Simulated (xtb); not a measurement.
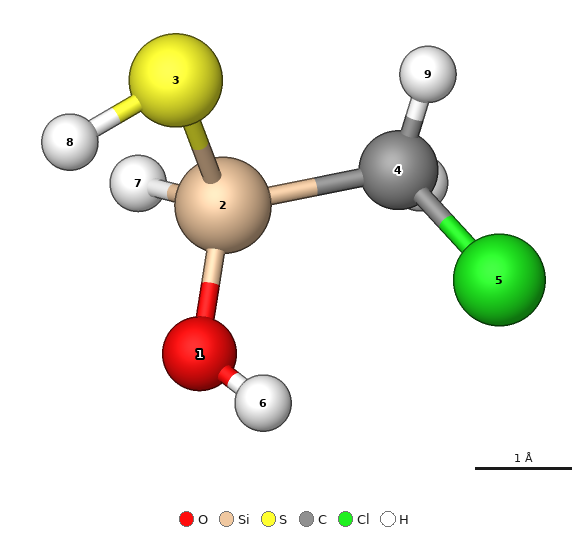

Figure 1. The structure (ball-and-stick view, seen at a tilt; atoms are numbered from 1 in the order of the input).

Frequency calculation, with input and output: CH5ClOSSi (part 1 of 2)

- system: CH5ClOSSi
- method: GFN2-xTB (xtb 6.7.1)

The geometry was optimised with GFN2-xTB.

## Output
```
* xtb version 6.7.1
   ID    Z sym.   atoms
    1    8 o      1
    2   14 si     2
    3   16 s      3
    4    6 c      4
    5   17 cl     5
    6    1 h      6-10

           -------------------------------------------------
          |                Calculation Setup                |
           -------------------------------------------------

          program call               : xtb coord --hess --gfn 2 --input detailed.inp
          coordinate file            : coord
          omp threads                :                     1

           -------------------------------------------------
          |                 G F N 2 - x T B                 |
           -------------------------------------------------

      * Hamiltonian:
        H0-scaling (s, p, d)           1.850000    2.230000    2.230000
        zeta-weighting                 0.500000
      * Dispersion:
        s8                             2.700000
        a1                             0.520000
        a2                             5.000000
        s9                             5.000000
      * Repulsion:
        kExp                           1.500000    1.000000
        rExp                           1.000000
      * Coulomb:
        alpha                          2.000000
        third order                    shell-resolved
        anisotropic                    true
        a3                             3.000000
        a5                             4.000000
        cn-shift                       1.200000
        cn-exp                         4.000000
        max-rad                        5.000000

          ...................................................
          :                      SETUP                      :
          :.................................................:
          :  # basis functions                  43          :
          :  # atomic orbitals                  40          :
          :  # shells                           18          :
          :  # electrons                        32          :
          :  max. iterations                   250          :
          :  Hamiltonian                  GFN2-xTB          :
          :  restarted?                      false          :
          :  GBSA solvation                  false          :
          :  PC potential                    false          :
          :  electronic temp.          300.0000000     K    :
          :  accuracy                    1.0000000          :
          :  -> integral cutoff          0.2500000E+02      :
          :  -> integral neglect         0.1000000E-07      :
          :  -> SCF convergence          0.1000000E-05 Eh   :
          :  -> wf. convergence          0.1000000E-03 e    :
          :  Broyden damping             0.4000000          :
          :  net charge                          0          :
          :  unpaired electrons                  0          :
          ...................................................

 iter      E             dE          RMSdq      gap      omega  full diag
   1    -18.3621676 -0.183622E+02  0.743E+00    5.95       0.0  T
   2    -18.4399905 -0.778229E-01  0.355E+00    4.75       1.0  T
   3    -18.4426373 -0.264684E-02  0.263E+00    5.26       1.0  T
   4    -18.4517887 -0.915139E-02  0.103E+00    4.77       1.0  T
   5    -18.4534467 -0.165803E-02  0.791E-01    5.06       1.0  T
   6    -18.4549064 -0.145973E-02  0.310E-01    5.04       1.0  T
   7    -18.4551352 -0.228774E-03  0.149E-01    4.97       1.0  T
   8    -18.4551595 -0.243073E-04  0.683E-02    5.00       1.0  T
   9    -18.4551625 -0.293474E-05  0.461E-02    4.98       1.0  T
  10    -18.4551711 -0.859405E-05  0.173E-02    5.00       1.8  T
  11    -18.4551719 -0.867728E-06  0.963E-03    4.99       3.3  T
  12    -18.4551723 -0.394357E-06  0.289E-03    4.99      10.9  T
  13    -18.4551723 -0.851085E-08  0.101E-03    4.99      31.2  T
  14    -18.4551723 -0.192696E-08  0.596E-04    4.99      53.0  T
  15    -18.4551723 -0.169108E-08  0.345E-04    4.99      91.7  T

   *** convergence criteria satisfied after 15 iterations ***

         #    Occupation            Energy/Eh            Energy/eV
      -------------------------------------------------------------
         1        2.0000           -1.0568707             -28.7589
       ...           ...                  ...                  ...
        10        2.0000           -0.4999194             -13.6035
        11        2.0000           -0.4915034             -13.3745
        12        2.0000           -0.4627728             -12.5927
        13        2.0000           -0.4287896             -11.6680
        14        2.0000           -0.4191945             -11.4069
        15        2.0000           -0.4084230             -11.1138
        16        2.0000           -0.3874445             -10.5429 (HOMO)
        17                         -0.2039925              -5.5509 (LUMO)
        18                         -0.1900994              -5.1729
        19                         -0.1598040              -4.3485
        20                         -0.1557028              -4.2369
        21                         -0.1390054              -3.7825
       ...                                ...                  ...
        40                          0.7933393              21.5879
      -------------------------------------------------------------
                  HL-Gap            0.1834520 Eh            4.9920 eV
             Fermi-level           -0.2957185 Eh           -8.0469 eV

 SCC (total)                   0 d,  0 h,  0 min,  0.010 sec
 SCC setup                      ...        0 min,  0.000 sec (  0.879%)
 Dispersion                     ...        0 min,  0.000 sec (  0.457%)
 classical contributions        ...        0 min,  0.000 sec (  0.152%)
 integral evaluation            ...        0 min,  0.001 sec ( 14.003%)
 iterations                     ...        0 min,  0.006 sec ( 57.383%)
 molecular gradient             ...        0 min,  0.003 sec ( 26.199%)
 printout                       ...        0 min,  0.000 sec (  0.845%)

         :::::::::::::::::::::::::::::::::::::::::::::::::::::
         ::                     SUMMARY                     ::
         :::::::::::::::::::::::::::::::::::::::::::::::::::::
         :: total energy             -18.345668167146 Eh    ::
         :: gradient norm              0.000030035394 Eh/a0 ::
         :: HOMO-LUMO gap              4.991982906680 eV    ::
         ::.................................................::
         :: SCC energy               -18.455160943861 Eh    ::
         :: -> isotropic ES            0.047815452099 Eh    ::
         :: -> anisotropic ES         -0.000267732399 Eh    ::
         :: -> anisotropic XC          0.002152569760 Eh    ::
         :: -> dispersion             -0.007453713082 Eh    ::
         :: repulsion energy           0.109492776715 Eh    ::
         :: add. restraining           0.000000000000 Eh    ::
         :: total charge               0.000000000000 e     ::
         :::::::::::::::::::::::::::::::::::::::::::::::::::::

           -------------------------------------------------
          |                Numerical Hessian                |
           -------------------------------------------------
step length          :   0.00500
SCC accuracy         :  30.00000
Hessian scale factor :   1.00000
frozen atoms in %    :   0.00000    0
RMS gradient         :   0.00003
estimated CPU  time      0.01 min

writing file <hessian>.

 projected vibrational frequencies (cm⁻¹)
eigval :       -0.00    -0.00    -0.00     0.00     0.00     0.00
eigval :       17.67   126.09   135.41   175.30   204.14   251.53
eigval :      297.08   493.72   599.57   653.90   671.89   710.84
eigval :      754.02   769.34   805.15   937.25  1100.84  1205.11
eigval :     1435.47  2374.55  2479.85  3010.03  3014.16  3601.15
           -------------------------------------------------
          |                Property Printout                |
           -------------------------------------------------

    * Orbital Energies and Occupations

         #    Occupation            Energy/Eh            Energy/eV
      -------------------------------------------------------------
         1        2.0000           -1.0568709             -28.7589
       ...           ...                  ...                  ...
         4        2.0000           -0.6691463             -18.2084
         5        2.0000           -0.6058709             -16.4866
         6        2.0000           -0.5691256             -15.4867
         7        2.0000           -0.5199867             -14.1496
         8        2.0000           -0.5142971             -13.9947
         9        2.0000           -0.5089211             -13.8484
        10        2.0000           -0.4999220             -13.6036
        11        2.0000           -0.4915049             -13.3745
        12        2.0000           -0.4627744             -12.5927
        13        2.0000           -0.4287915             -11.6680
        14        2.0000           -0.4191962             -11.4069
        15        2.0000           -0.4084255             -11.1138
        16        2.0000           -0.3874461             -10.5429 (HOMO)
        17                         -0.2039967              -5.5510 (LUMO)
        18                         -0.1901022              -5.1729
        19                         -0.1598080              -4.3486
        20                         -0.1557058              -4.2370
        21                         -0.1390099              -3.7827
        22                         -0.0597900              -1.6270
        23                         -0.0303353              -0.8255
        24                         -0.0132806              -0.3614
        25                         -0.0077009              -0.2096
        26                          0.0151178               0.4114
        27                          0.0170759               0.4647
       ...                                ...                  ...
        40                          0.7933357              21.5878
      -------------------------------------------------------------
                  HL-Gap            0.1834494 Eh            4.9919 eV
             Fermi-level           -0.2957214 Eh           -8.0470 eV

     #   Z          covCN         q      C6AA      α(0)
     1   8 o        1.576    -0.446    21.809     6.302
     2  14 si       3.530     0.559    98.105    19.109
     3  16 s        1.798    -0.366   157.111    21.097
     4   6 c        3.610    -0.074    22.467     6.845
     5  17 cl       0.974    -0.224   106.231    15.768
     6   1 h        0.809     0.336     0.620     1.237
     7   1 h        0.922    -0.042     3.899     3.088
     8   1 h        0.923     0.164     1.300     1.783
     9   1 h        0.925     0.053     2.288     2.365
    10   1 h        0.925     0.039     2.456     2.451

 Mol. C6AA /au·bohr⁶  :       2383.561862
 Mol. C8AA /au·bohr⁸  :      94100.502800
 Mol. α(0) /au        :         80.045579

Wiberg/Mayer (AO) data.
largest (>0.10) Wiberg bond orders for each atom

 ---------------------------------------------------------------------------
     #   Z sym  total        # sym  WBO       # sym  WBO       # sym  WBO
```

Time and hardware: the xtb run behind this (10 atoms in its input) needed 0.51 s of wall time on one thread of Intel Xeon at 2.7 GHz. The command was `xtb coord --hess --gfn 2 --input detailed.inp > coord.out`. The host was shared with other jobs, which can slow a run.
